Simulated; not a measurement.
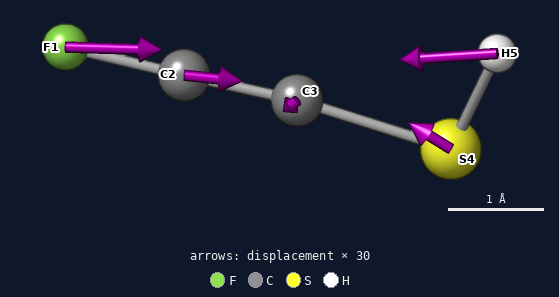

A relaxation of C2HFS. The starting structure is drawn; purple arrows show the displacements, 30 times their true length. The two geometries are superimposed by the best rigid fit.

A ball-and-stick model, seen at a tilt.

The start comes from PBE-D4/def2-SVP.

All numbers below come from an electronic-structure code, RKS PBE0-D4/def2-TZVP. (force threshold 0.005 eV/Å; at most 150 steps)

Q: What did the optimiser do to the structure, and how much energy did it gain?

A: The largest move after the best rigid fit is that of H5, 0.036 Å. By element the largest moves are H 0.036 Å, F 0.035 Å, C 0.021 Å, S 0.018 Å. Among the contacts that change: C2–C3 1.223 → 1.198 Å, S4–H5 1.368 → 1.346 Å, C3–S4 1.696 → 1.683 Å, F1–C2 1.285 → 1.272 Å. After 5 geometry steps the energy has fallen by 1.09 kcal/mol. The largest force component goes from 1.3 to 0.0033 eV/Å.

Time and hardware: the PBE0-D4/def2-TZVP relaxation behind this (5 atoms in its input) needed 11 s of wall time on 2 threads of Arm Neoverse V2. The host was shared, and the program was a development build.
